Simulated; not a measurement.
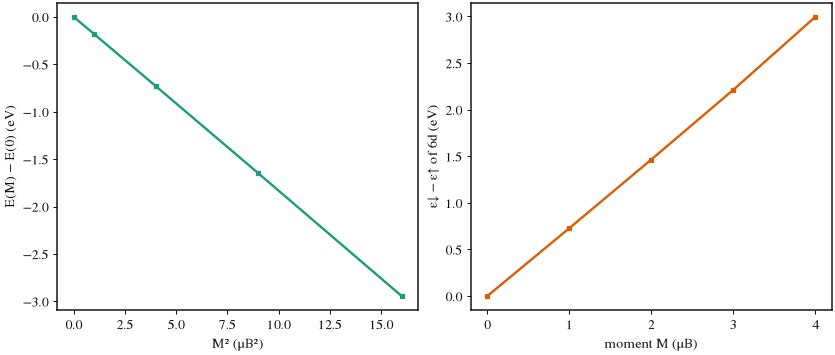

For Bh³⁺ in [Rn] 5f14 6d4, the spin moment of the 6d shell is fixed at a series of values. Theory: scalar-relativistic Kohn-Sham, PBEsol, spin-polarised, spherical densities, finite nucleus (computed with the in-house radial solver). The plot shows the energy and the exchange splitting.

> What is the spin-polarisation energy, and which exchange integral follows?

The energy falls with the moment, to −2.94 eV at M = 4 μB, the largest moment run, in line with Hund's first rule (at fractional spins the functional's fractional-spin error adds to the fall). A fit E = −I M²/4 gives an exchange integral I of about 0.73 eV, and the exchange splitting grows nearly in proportion to M, to 3.00 eV (0.75 eV per μB).

Time and hardware: 5 timed runs behind this took 0.37 to 0.38 s of wall time each (median 0.37 s), on one thread (processor not recorded).
